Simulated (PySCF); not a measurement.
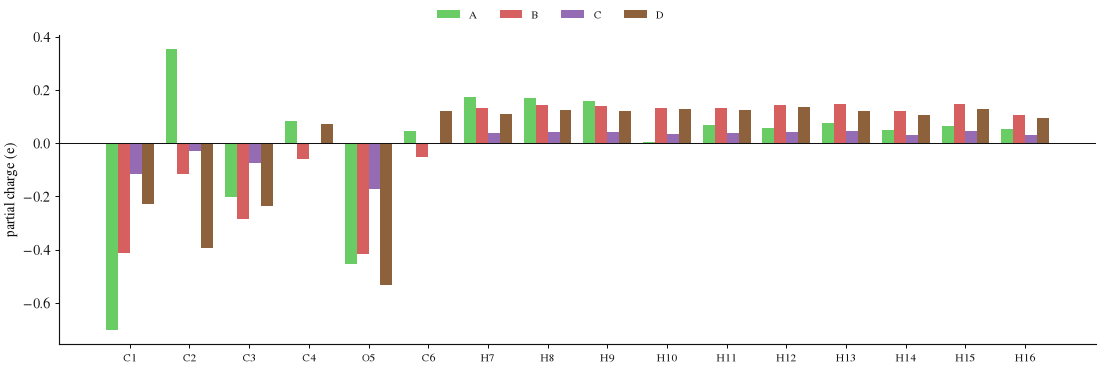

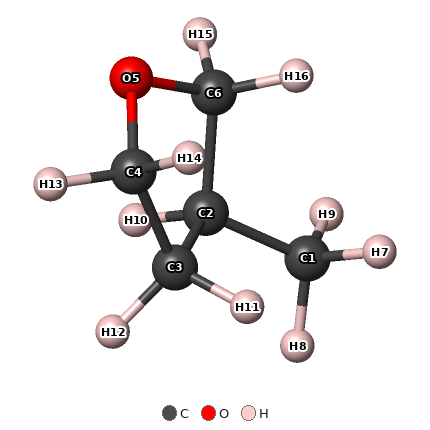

Atomic charges of C₅H₁₀O (3-methyltetrahydrofuran), SMILES C[C@H]1CCOC1 by 4 schemes, PBE0/pcSseg-1 (IEF-PCM chloroform) with PySCF, at a PBE0-D3(BJ)/def2-SVP geometry (no frequency check).

Question: The schemes are ESP fit, Hirshfeld, IAO and Mulliken. Which series is which?

Answer: A: ESP fit (C1 −0.70 e); B: IAO (C1 −0.41 e); C: Hirshfeld (C1 −0.11 e); D: Mulliken (C1 −0.23 e).

Known limits of this run: one conformer of a flexible molecule.

Time and hardware: the PBE0/pcSseg-1 NMR shielding run behind this (16 atoms in its input) took 44 s on one thread (processor not recorded).
